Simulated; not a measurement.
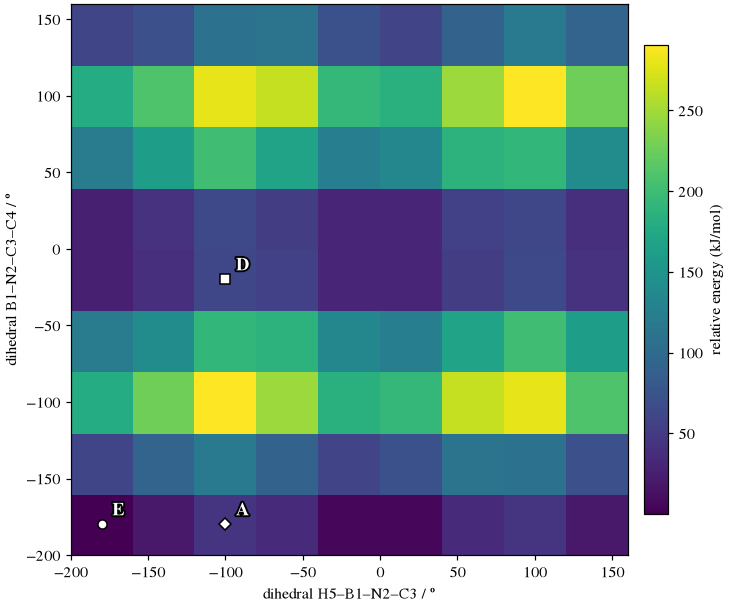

C₂H₇BN, SMILES B[NH+]=CC, charge +1. First axis: dihedral H5–B1–N2–C3. Second axis: dihedral B1–N2–C3–C4. Nothing is relaxed (all other coordinates rigid). The grid has 9 × 9 points. All energies are given in kJ/mol relative to the relaxed molecule at the same level. Energies and slopes of some neighbouring points disagree (a jump in structure or state, or too coarse a mesh). The dihedral twists a double bond; near 90° a spin-restricted reference is unreliable. These are results of RKS PBE0-D4/def2-TZVP, not measurements.

The picture shows one coloured cell a grid point, lettered points.

Is E the lowest point of the computed grid?

Yes. E, at dihedral H5–B1–N2–C3 = −180°, dihedral B1–N2–C3–C4 = −180°, has the lowest energy of the grid.

Rank the lettered points by energy, lowest first.

E (0.18 kJ/mol), A (45 kJ/mol), D (62 kJ/mol).

The run behind this (11 atoms in its input) needed 9.4 min (wall time) on one thread of Arm Neoverse V1. The host was shared, so the time is rough. The program was a development build.
